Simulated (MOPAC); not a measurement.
**Run report: CH₅BSSi (charge −1), property calculation**

System: CH₅BSSi, charge −1, multiplicity 2.
Method: AM1, unrestricted, COSMO solvent thf (MOPAC 23.2.5).

The geometry is that of the parent species in another charge or spin state. The geometry comes from this level: GFN2-xTB.

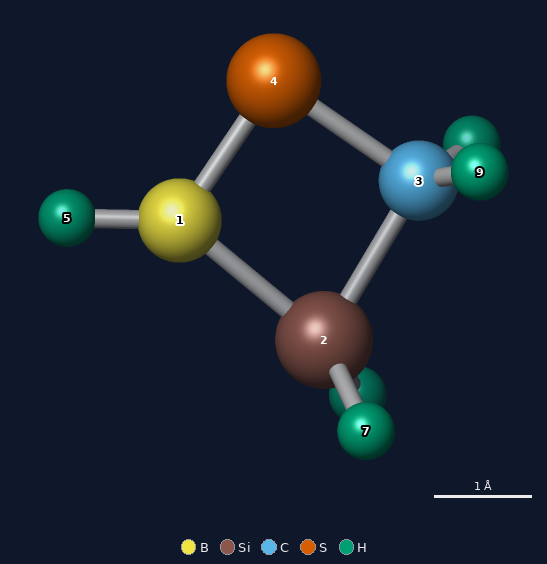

**Figure 1.** The input geometry (ball-and-stick view, seen at a tilt; atoms are numbered from 1 in the order of the input).

The input (run.mop):
```
AM1 UHF CHARGE=-1 LOCALIZE EPS=7.43 SUPER 1SCF DISP DOUBLET AUX(PRECISION=6) THREADS=1
CH5BSSi

B
Si 1 r2
C 2 r3 1 a3
S 1 r4 2 a4 3 d4
H 1 r5 4 a5 3 d5
H 2 r6 3 a6 4 d6
H 2 r7 6 a7 3 d7
H 3 r8 4 a8 1 d8
H 3 r9 8 a9 4 d9

r2 1.964534
r3 1.938496
a3 80.414200
r4 1.761798
a4 96.344620
d4 -0.219520
r5 1.166982
a5 122.146380
d5 -179.970900
r6 1.469560
a6 108.445010
d6 122.035620
r7 1.469725
a7 107.817320
d7 -117.148180
r8 1.087120
a8 108.724020
d8 120.627950
r9 1.087334
a9 108.394670
d9 -118.301180
```

Run on 1 thread of Arm Neoverse N1, 16 GiB of memory available, shared host.

Run as:
```bash
mopac run.mop
```

What the program printed:
```
MOPAC v23.2.5
AM1 CALCULATION RESULTS

 *  AM1        - The AM1 Hamiltonian to be used
 *  DOUBLET    - SPIN STATE DEFINED AS A DOUBLET
 *  UHF        - UNRESTRICTED HARTREE-FOCK CALCULATION
 *
 *
 *
 *                 CHARGE ON SYSTEM = -1
 *
 *
 *
 *  EPS=7.43   - USE COSMO IMPLICIT SOLVATION MODEL
 *  1SCF       - DO 1 SCF AND THEN STOP
 *  THREADS=1  - MULTI-THREADING NOT USED
 *  AUX        - OUTPUT AUXILIARY INFORMATION
 *  DISP       - PRINT DISPERSION AND HYDROGEN BOND ENERGIES
 *  SUPER      - PRINT SUPERDELOCALIZABILITIES
 *  LOCALIZE   - LOCALIZED ORBITALS TO BE PRINTED
AM1 UHF CHARGE=-1 LOCALIZE EPS=7.43 SUPER 1SCF DISP DOUBLET AUX(PRECISION=6) THREADS=1 SYMMETRY
 CH5BSSi

  ATOM    CHEMICAL      BOND LENGTH      BOND ANGLE     TWIST ANGLE
 NUMBER    SYMBOL       (ANGSTROMS)      (DEGREES)       (DEGREES)
   (I)                     NA:I           NB:NA:I       NC:NB:NA:I       NA    NB    NC
     1       B          0.00000000       0.0000000       0.0000000        0     0     0
     2      Si          1.96453400  *    0.0000000       0.0000000        1     0     0
     3       C          1.93849600  *   80.4142000  *    0.0000000        2     1     0
     4       S          1.76179800  *   96.3446200  *   -0.2195200  *     1     2     3
     5       H          1.16698200  *  122.1463800  * -179.9709000  *     1     4     3
     6       H          1.46956000  *  108.4450100  *  122.0356200  *     2     3     4
     7       H          1.46972500  *  107.8173200  * -117.1481800  *     2     6     3
     8       H          1.08712000  *  108.7240200  *  120.6279500  *     3     4     1
     9       H          1.08733400  *  108.3946700  * -118.3011800  *     3     8     4

          CARTESIAN COORDINATES

    NO.       ATOM           X           Y           Z

     1         B          0.0000      0.0000      0.0000
     2        Si          1.9645      0.0000      0.0000
     3         C          1.6417      1.9114      0.0000
     4         S         -0.1947      1.7510      0.0067
     5         H         -0.9134     -0.7263      0.0006
     6         H          2.7669     -0.3360     -1.1845
     7         H          2.7579     -0.3359      1.1907
     8         H          1.9402      2.4673     -0.8853
     9         H          1.9503      2.4733      0.8783

           Empirical Formula: C H5 B Si S  =     9 atoms

      MOLECULAR POINT GROUP   :   Cs

 DOUBLET STATE CALCULATION

          UHF CALCULATION, NO. OF ALPHA ELECTRONS =   12
                           NO. OF BETA  ELECTRONS =   11

 -------------------------------------------------------------------------------
 AM1 UHF CHARGE=-1 LOCALIZE EPS=7.43 SUPER 1SCF DISP DOUBLET AUX(PRECISION=6) THREADS=1 SYMMETRY
 CH5BSSi

     1SCF WAS SPECIFIED, SO BFGS WAS NOT USED
     SCF FIELD WAS ACHIEVED

                              AM1 CALCULATION

          FINAL HEAT OF FORMATION =        -42.15041 KCAL/MOL =    -176.35732 KJ/MOL

          TOTAL ENERGY            =     -12596.78595 KCAL/MOL = ELECTRONIC ENERGY + CORE-CORE REPULSION + SOLVATION ENERGY
          ENERGY OF ATOMS         =      12554.63554 KCAL/MOL
                              SUM =        -42.15041 KCAL/MOL
          DISPERSION ENERGY       =          0.00000 KCAL/MOL
                              SUM =        -42.15041 KCAL/MOL = FINAL HEAT OF FORMATION

          VAN DER WAALS AREA      =        124.48 SQUARE ANGSTROMS

          TOTAL ENERGY            =       -546.24834 EV
          ELECTRONIC ENERGY       =       -738.96830 EV
          CORE-CORE REPULSION     =        192.71996 EV

          DIELECTRIC ENERGY       =         -2.00469 EV
          COSMO AREA              =        124.48 SQUARE ANGSTROMS
          COSMO VOLUME            =        118.34 CUBIC ANGSTROMS

          IONIZATION POTENTIAL    =          4.748318 EV
          ALPHA SOMO LUMO (EV)    =         -4.748  2.337
          BETA  SOMO LUMO (EV)    =         -7.706  2.423
          NO. OF ALPHA ELECTRONS  =         12
          NO. OF BETA  ELECTRONS  =         11
          MOLECULAR WEIGHT        =         88.0060         POINT GROUP:  Cs

          MOLECULAR DIMENSIONS (Angstroms)

            Atom       Atom       Distance
            H     9    H     5     4.38279
            S     4    H     6     3.80992
            H     8    H     7     3.02707

          SCF CALCULATIONS        =          2

          WALL-CLOCK TIME         =      0.016 SECONDS
          COMPUTATION TIME        =      0.017 SECONDS

  ATOM    CHEMICAL      BOND LENGTH      BOND ANGLE     TWIST ANGLE
 NUMBER    SYMBOL       (ANGSTROMS)      (DEGREES)       (DEGREES)
   (I)                     NA:I           NB:NA:I       NC:NB:NA:I       NA    NB    NC
     1       B          0.00000000       0.0000000       0.0000000        0     0     0
     2      Si          1.96453400  *    0.0000000       0.0000000        1     0     0
     3       C          1.93849600  *   80.4142000  *    0.0000000        2     1     0
     4       S          1.76179800  *   96.3446200  *   -0.2195200  *     1     2     3
     5       H          1.16698200  *  122.1463800  * -179.9709000  *     1     4     3
     6       H          1.46956000  *  108.4450100  *  122.0356200  *     2     3     4
     7       H          1.46972500  *  107.8173200  * -117.1481800  *     2     6     3
     8       H          1.08712000  *  108.7240200  *  120.6279500  *     3     4     1
     9       H          1.08733400  *  108.3946700  * -118.3011800  *     3     8     4

                             CARTESIAN COORDINATES

   1    B        0.000000000     0.000000000     0.000000000
   2   Si        1.964534000     0.000000000     0.000000000
   3    C        1.641727164     1.911429436     0.000000000
   4    S       -0.194693374     1.750994482     0.006708700
   5    H       -0.913397835    -0.726327041     0.000641757
   6    H        2.766853885    -0.336046771    -1.184466953
   7    H        2.757937090    -0.335945004     1.190690584
   8    H        1.940234653     2.467346794    -0.885256497
   9    H        1.950333900     2.473306093     0.878266322

           Empirical Formula: C H5 B Si S  =     9 atoms

      MOLECULAR POINT GROUP   :   Cs

          ALPHA EIGENVALUES
 -27.75322 -20.68056 -14.91363 -13.52599 -13.52103 -12.24759 -10.98664 -10.55329
  -9.28146  -8.46568  -8.05633  -4.74832   2.33706   2.46308   2.96585   3.47311
   3.64170   4.21855   5.58548   5.97278   6.40619

           BETA EIGENVALUES
 -27.63914 -20.37805 -14.64517 -13.46774 -13.37531 -12.03182 -10.71584 -10.55078
  -8.91816  -8.29379  -7.70630   2.42322   2.55183   2.63786   3.50480   3.88721
   4.09700   5.18084   5.61819   5.98439   6.90766

           SUPERDELOCALIZABILITIES

 Mulliken electronegativity:        6.402323
 Parr & Pople absolute hardness:    1.654005
 Schuurmann MO shift alpha:        -6.402323

 Ehomo:                            -8.056329
 Elumo:                            -4.748318

  a   n        Dn(r)        De(r)   q(r) - Z(r)

  B   1    -0.772130    -0.650027    -2.782438
 Si   2    -0.982832    -0.901437    -3.324876
  C   3    -0.394766    -0.750053    -4.337523
  S   4    -0.319679    -1.810505    -6.262398

 Total:    -2.469407    -4.112022

  a   n        piS(r)

  B   1    -0.209752
 Si   2    -0.361559
  C   3    -0.224065
  S   4    -0.207177

 Total:    -1.002553

  a   n       homo-1         homo         lumo       lumo+1

  B   1     6.723589    21.315460    26.869230     1.438733
 Si   2     0.261786    30.086536    49.604123    19.810657
  C   3     3.248700     7.204155     4.477912    43.801127
  S   4    82.356166    34.366732    13.600810    28.303418

              NET ATOMIC CHARGES AND DIPOLE CONTRIBUTIONS

  ATOM NO.   TYPE          CHARGE      No. of ELECS.   s-Pop       p-Pop
    1          B          -0.067381        3.0674     1.52852     1.53886
    2         Si           0.217120        3.7829     0.90938     2.87350
    3          C          -0.382599        4.3826     1.29201     3.09059
    4          S          -0.368506        6.3685     1.86705     4.50145
    5          H          -0.168234        1.1682     1.16823
    6          H          -0.189710        1.1897     1.18971
    7          H          -0.189648        1.1896     1.18965
    8          H           0.074326        0.9257     0.92567
    9          H           0.074633        0.9254     0.92537
 DIPOLE           X         Y         Z       TOTAL
 POINT-CHG.     0.687     0.866    -0.007     1.106
 HYBRID         0.850     0.836     0.003     1.193
 SUM            1.537     1.703    -0.005     2.294

          ATOMIC ORBITAL ELECTRON POPULATIONS

     Atom    s        px        py        pz
    1  B   1.52852   0.75123   0.62843   0.15920
    2 Si   0.90938   1.07794   0.98605   0.80952
    3  C   1.29201   0.88730   1.17812   1.02517
    4  S   1.86705   1.18700   1.47752   1.83693
    5  H   1.16823
    6  H   1.18971
    7  H   1.18965
    8  H   0.92567
    9  H   0.92537

                    (SZ)    =    0.500000
                    (S**2)  =    0.762960

          ATOMIC ORBITAL SPIN POPULATIONS

    Atom   Total    s     px     py     pz
         Atomic
    1  B  0.2524  0.247  0.020 -0.015  0.000
    2 Si  0.5340  0.087  0.152  0.266  0.029
    3  C  0.0447  0.023 -0.014  0.031  0.005
    4  S  0.1658  0.012  0.017  0.137  0.001
    5  H  0.0630  0.063
    6  H -0.0270 -0.027
    7  H -0.0270 -0.027
    8  H -0.0030 -0.003
    9  H -0.0030 -0.003

          NUMBER OF ITERATIONS =   9
          LOCALIZATION VALUE =   7.853169898

 NUMBER OF CENTERS  LMO ENERGY     COMPOSITION OF ORBITALS
                                   (AS PERCENT OF THE LMO)

  1    2.0038        -16.67948   C  3 53.76   H  9 45.83
  2    2.0038        -16.67336   C  3 53.74   H  8 45.85
  3    1.4033        -15.47525   B  1 82.98   SI 2 15.47   C  3  1.03
  4    2.0008        -15.14628   S  4 55.88   C  3 43.30
  5    1.7936        -14.95934   C  3 67.80   SI 2 31.27
  6    1.0015        -12.96013   S  4 99.92
  7    1.9442        -12.06812   H  5 61.27   B  1 37.26
  8    1.5401        -11.85926   S  4 77.84   B  1 20.80
  9    1.9613        -11.82495   H  6 57.87   SI 2 41.82
 10    1.9613        -11.82230   H  7 57.87   SI 2 41.83
 11    1.1771         -8.99016   S  4 91.86   B  1  7.53
 12    1.4044         -6.27510   SI 2 82.87   B  1 15.89

                     LOCALIZED ORBITALS

    ROOT NO.    1           2           3           4           5           6

           -16.67948   -16.67336   -15.47525   -15.14628   -14.95934   -12.96013

  S  B   1   0.00709     0.00705     0.84678    -0.00461     0.04373     0.00170
 PX  B   1  -0.01477    -0.01453     0.33491     0.01740    -0.05290    -0.01120
 PY  B   1   0.01274     0.01264     0.02421     0.05437     0.04127    -0.00342
 PZ  B   1  -0.01487     0.01529    -0.00140    -0.00003     0.00009     0.00003

  S Si   2  -0.02394    -0.02388     0.21758    -0.04528    -0.33992     0.01353
 PX Si   2   0.01175     0.01160    -0.31996    -0.00237     0.17205    -0.00369
 PY Si   2  -0.02938    -0.02894    -0.07052    -0.02784    -0.40932     0.01104
 PZ Si   2   0.02957    -0.02978    -0.00088     0.00037     0.00062    -0.00010

  S  C   3   0.40015     0.39930    -0.06666     0.26672    -0.50940     0.00139
 PX  C   3   0.15205     0.14703     0.00476    -0.60118    -0.15679     0.00008
 PY  C   3   0.31553     0.31298     0.07668     0.02072     0.62766     0.01272
 PZ  C   3   0.50474    -0.50831    -0.00028     0.00287    -0.00074     0.00002

  S  S   4  -0.00569    -0.00565     0.01904     0.21085    -0.00862     0.90462
 PX  S   4  -0.01160    -0.01153     0.02680     0.71648     0.00395    -0.27975
 PY  S   4   0.00709     0.00706    -0.03469     0.03207     0.03368     0.32038
 PZ  S   4   0.00250    -0.00239    -0.00031    -0.00275     0.00011     0.00219

  S  H   5  -0.00607    -0.00599     0.02406     0.02021    -0.03757    -0.00590

  S  H   6   0.01464    -0.01327     0.03185     0.01523     0.00654    -0.00228

  S  H   7  -0.01330     0.01492     0.03151     0.01480     0.00642    -0.00218

  S  H   8  -0.01849     0.67714     0.01214    -0.02439     0.00853    -0.00667

  S  H   9   0.67701    -0.01852     0.01244    -0.02460     0.00865    -0.00673

    ROOT NO.    7           8           9          10          11          12

           -12.06812   -11.85926   -11.82495   -11.82230    -8.99016    -6.27510

  S  B   1   0.19915    -0.05178     0.00384     0.00386     0.00018     0.35524
 PX  B   1  -0.46535     0.22708    -0.00289    -0.00241     0.00136    -0.04260
 PY  B   1  -0.34118    -0.39214     0.00787     0.00751    -0.00141     0.17567
 PZ  B   1   0.00080    -0.00317    -0.04466     0.04491     0.27436    -0.00135

  S Si   2  -0.04273     0.03419     0.31084     0.31067    -0.00008    -0.36888
 PX Si   2   0.03562    -0.00872     0.32264     0.31931    -0.00003     0.52465
 PY Si   2  -0.06872     0.08748    -0.10212    -0.10246     0.00031     0.64605
 PZ Si   2   0.00011    -0.00022    -0.45506     0.45747     0.03428     0.00233

  S  C   3   0.04537    -0.01477    -0.00869    -0.00857    -0.00007    -0.01876
 PX  C   3  -0.04340    -0.00690     0.01609     0.01586     0.00015     0.06046
 PY  C   3  -0.03511     0.06349     0.00158     0.00156     0.00021     0.03339
 PZ  C   3   0.00034     0.00003    -0.00919     0.00916     0.04029    -0.00014

  S  S   4  -0.01139    -0.27536     0.00375     0.00365    -0.00049    -0.00755
 PX  S   4  -0.03790     0.07026     0.01589     0.01551     0.00394     0.04854
 PY  S   4  -0.00201     0.83526     0.00263     0.00270    -0.00175     0.05922
 PZ  S   4   0.00013     0.00108     0.00765    -0.00778     0.95843     0.00021

  S  H   5   0.78276    -0.00807     0.00082     0.00082    -0.00009    -0.01828

  S  H   6  -0.00446     0.00321     0.76075    -0.00015     0.02824     0.00982

  S  H   7  -0.00450     0.00347    -0.00015     0.76074    -0.02822     0.00983

  S  H   8  -0.00554    -0.01144    -0.00867     0.01099     0.02937    -0.02035

  S  H   9  -0.00572    -0.01161     0.01081    -0.00873    -0.02935    -0.02075

          BONDING CONTRIBUTION OF EACH ALPHA M.O.

  0.9903  0.9904  0.1867  0.9758  0.8110  0.0023  0.9493  0.6532  0.9723  0.9724
  0.2940  0.1885 -0.9658 -0.6663 -1.0453 -0.6010 -0.9778 -0.8120 -0.9765 -1.0080
 -0.9334

           LOCALIZED BETA MOLECULAR ORBITALS

          NUMBER OF ITERATIONS =   8
          LOCALIZATION VALUE =   6.441086100

 NUMBER OF CENTERS  LMO ENERGY     COMPOSITION OF ORBITALS
                                   (AS PERCENT OF THE LMO)

  1    2.0054        -16.61284   C  3 53.44   H  9 46.16
  2    2.0054        -16.60988   C  3 53.42   H  8 46.18
  3    2.0036        -15.21629   S  4 54.49   C  3 44.97
  4    1.8461        -14.58274   C  3 64.68   SI 2 35.12
  5    1.9012        -13.90805   S  4 63.51   B  1 35.00   SI 2  1.10
  6    2.0363        -13.68775   H  5 54.48   B  1 44.07   SI 2  1.14
  7    1.0016        -12.63638   S  4 99.92
  8    2.0082        -12.01714   B  1 53.32   SI 2 46.22
  9    1.9210        -11.82290   H  6 60.68   SI 2 39.03
 10    1.9211        -11.82004   H  7 60.68   SI 2 39.03
 11    1.1786         -8.80808   S  4 91.81   B  1  7.50

                     LOCALIZED ORBITALS

    ROOT NO.    1           2           3           4           5           6

           -16.61284   -16.60988   -15.21629   -14.58274   -13.90805   -13.68775

  S  B   1   0.01708     0.01663    -0.01080     0.02181    -0.33268     0.44390
 PX  B   1  -0.00655    -0.00652     0.03089    -0.02095     0.12326    -0.39732
 PY  B   1   0.01000     0.00982     0.02585    -0.00655    -0.47338    -0.29285
 PZ  B   1  -0.01305     0.01344    -0.00016     0.00036    -0.00165     0.00012

  S Si   2  -0.02406    -0.02393    -0.03432    -0.26626     0.06683    -0.06427
 PX Si   2   0.00570     0.00540    -0.01057     0.01296    -0.06870     0.08154
 PY Si   2  -0.02493    -0.02484    -0.01594    -0.52928    -0.04266     0.02560
 PZ Si   2   0.03141    -0.03164     0.00037     0.00009    -0.00046     0.00032

  S  C   3   0.39429     0.39379     0.28857    -0.48991     0.01030     0.01910
 PX  C   3   0.15357     0.14842    -0.60526    -0.19357     0.00907    -0.02816
 PY  C   3   0.32098     0.31801     0.00799     0.60772     0.01018    -0.00204
 PZ  C   3   0.50232    -0.50596     0.00304    -0.00070     0.00014     0.00023

  S  S   4  -0.00730    -0.00721     0.19936    -0.00012    -0.25670    -0.01784
 PX  S   4  -0.01326    -0.01320     0.70511     0.00510    -0.01335    -0.02549
 PY  S   4   0.00983     0.00963     0.08904     0.00690     0.75435     0.02975
 PZ  S   4   0.00219    -0.00205    -0.00217    -0.00006     0.00316     0.00021

  S  H   5  -0.01000    -0.00979     0.02656    -0.02618     0.05652     0.73807

  S  H   6   0.01593    -0.01062     0.01287     0.00169    -0.01219     0.00421

  S  H   7  -0.01062     0.01613     0.01247     0.00161    -0.01190     0.00409

  S  H   8  -0.01951     0.67955    -0.02386     0.01173    -0.00809    -0.00691

  S  H   9   0.67941    -0.01954    -0.02402     0.01180    -0.00831    -0.00713

    ROOT NO.    7           8           9          10          11

           -12.63638   -12.01714   -11.82290   -11.82004    -8.80808

  S  B   1  -0.00502     0.57620     0.00024     0.00023    -0.00013
 PX  B   1  -0.01715     0.43635     0.01025     0.01047     0.00060
 PY  B   1   0.00107    -0.10398    -0.00734    -0.00752    -0.00071
 PZ  B   1   0.00006    -0.00073    -0.04475     0.04514     0.27394

  S Si   2   0.01484     0.34574     0.32381     0.32330    -0.00015
 PX Si   2  -0.00995    -0.55943     0.26426     0.26170    -0.00006
 PY Si   2  -0.00185    -0.17236    -0.15225    -0.15209    -0.00019
 PZ Si   2  -0.00014    -0.00147    -0.43870     0.44063     0.03996

  S  C   3   0.00353    -0.01402    -0.00675    -0.00664     0.00005
 PX  C   3   0.00118     0.00489     0.00880     0.00864     0.00023
 PY  C   3   0.00720    -0.00646    -0.00084    -0.00087    -0.00011
 PZ  C   3   0.00001    -0.00020    -0.00839     0.00838     0.04183

  S  S   4   0.90640    -0.00716     0.00535     0.00524     0.00036
 PX  S   4  -0.29391     0.00915     0.01180     0.01143     0.00334
 PY  S   4   0.30208     0.02873    -0.00541    -0.00529    -0.00382
 PZ  S   4   0.00189     0.00009     0.00863    -0.00883     0.95814

  S  H   5  -0.00386    -0.05534     0.00383     0.00382     0.00004

  S  H   6  -0.00259     0.00470     0.77898    -0.00118     0.02878

  S  H   7  -0.00247     0.00474    -0.00118     0.77897    -0.02888

  S  H   8  -0.00577     0.01097    -0.00643     0.01386     0.03083

  S  H   9  -0.00580     0.01131     0.01374    -0.00647    -0.03074

          BONDING CONTRIBUTION OF EACH BETA  M.O.

  0.9914  0.9915  0.9909  0.9082  0.9071  0.9606  0.0025  0.9363  0.9537  0.9537
  0.2953 -0.9585 -1.0043 -0.7504 -1.0118 -0.4942 -1.0047 -0.8127 -0.9735 -1.0109
 -0.8702

 *                    *
 * JOB ENDED NORMALLY *
 *                    *

 TOTAL JOB TIME:             0.03 SECONDS

 == MOPAC DONE ==
```

Summary:

- outcome: converged
- total energy: −20.074256 hartree
- dispersion energy: 0.000000 hartree
- heat of formation: −42.15 kcal/mol
- basis functions: 21
- ⟨S²⟩: 0.763
- peak memory: 0.12 GiB

Notes:

MOPAC's energies along a path are heats of formation.
